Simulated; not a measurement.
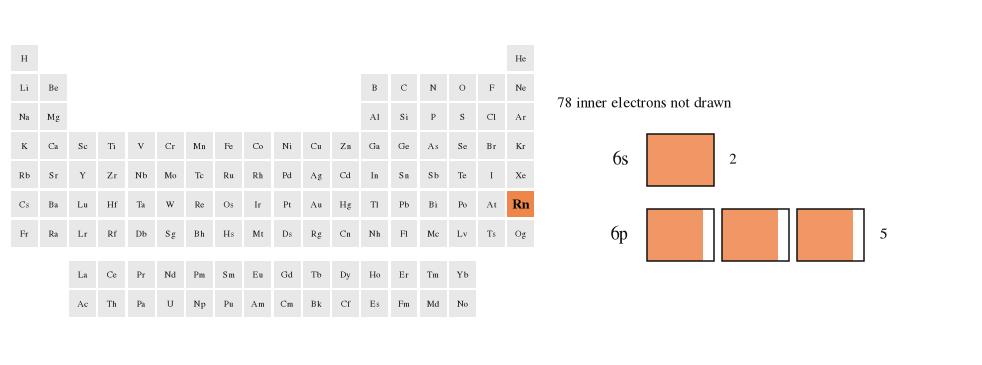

**Figure 1.** Left, the place of radon in the periodic table; right, the outer shells as the input fills them: a box for each of the 2l + 1 orbitals, shaded by the share of the shell that is filled, with the electron count at the right.

Run report: Rn⁺, atomic calculation

- system: Rn⁺ (Z = 86, 85 electrons) in the configuration [Xe] 4f14 5d10 6s2 6p5 (6p1/2: 2, 6p3/2: 3).
- method: Dirac Kohn-Sham, PBE, spin-unpolarised, spherical densities, point nucleus (the in-house radial solver)

The input:
```
Z 86
configuration [Hg] 6p5
relativity Dirac
functional pbe,pbe
spin unpolarised
j_filling energy
nucleus point
c 137.035999084
mesh_end 400
max_iterations 60
```

Energies in input and log are in hartree, lengths in bohr.

The run was one of a batch that the task file lists, launched with:
```bash
python <driver script> task.json out
```

Output:
```
1s1/2   1   2.0000       -3618.50631799
2s1/2   1   2.0000        -658.51424969
2p1/2   1   2.0000        -633.40689247
2p3/2   1   4.0000        -532.28293557
3s1/2   1   2.0000        -161.71701082
3p1/2   1   2.0000        -150.36844303
3p3/2   1   4.0000        -127.49546680
3d3/2   1   4.0000        -109.15212001
3d5/2   1   6.0000        -104.36584636
4s1/2   1   2.0000         -38.79953379
4p1/2   1   2.0000         -33.80448018
4p3/2   1   4.0000         -28.05535822
4d3/2   1   4.0000         -19.99543177
4d5/2   1   6.0000         -18.92489352
4f5/2   1   6.0000          -8.40520344
4f7/2   1   8.0000          -8.14648879
5s1/2   1   2.0000          -7.71211080
5p1/2   1   2.0000          -5.90493137
5p3/2   1   4.0000          -4.70365143
5d3/2   1   4.0000          -2.11993468
5d5/2   1   6.0000          -1.95740394
6s1/2   1   2.0000          -1.11787009
6p1/2   1   2.0000          -0.68646895
6p3/2   1   3.0000          -0.54186752
Etot -23620.951550451984
Ekin 28041.25974311833
Encl -60205.06846971144
Eh 8966.9809896748
Exc -424.12381353367186
err 5.173123286657381e-09
it 14
```

What the run reported:

| quantity | value |
| --- | --- |
| outcome | converged |
| total energy | −23620.9516 hartree |
| kinetic energy | 28041.2597 hartree |
| electron–nucleus energy | −60205.0685 hartree |
| Hartree energy | 8966.9810 hartree |
| exchange–correlation energy | −424.123814 hartree |
| radius at density 0.001 e/bohr³ | 4.27 bohr |
| SCF iterations | 14 |
| hardware | 1 thread of Intel Xeon, 163 GiB of memory available, shared host |

What is odd here:

A numerical setting was moved from its usual value: mesh end rmax = 400. The program ran to the end, and its total energy equals that of the same run with the usual input (−23620.95155 hartree) within 10⁻⁵ hartree, so the oddity leaves no trace in it.

Two timed runs behind this took 0.15 s of wall time each, on one thread of Intel Xeon 6975P-C. The machines were shared with other jobs.
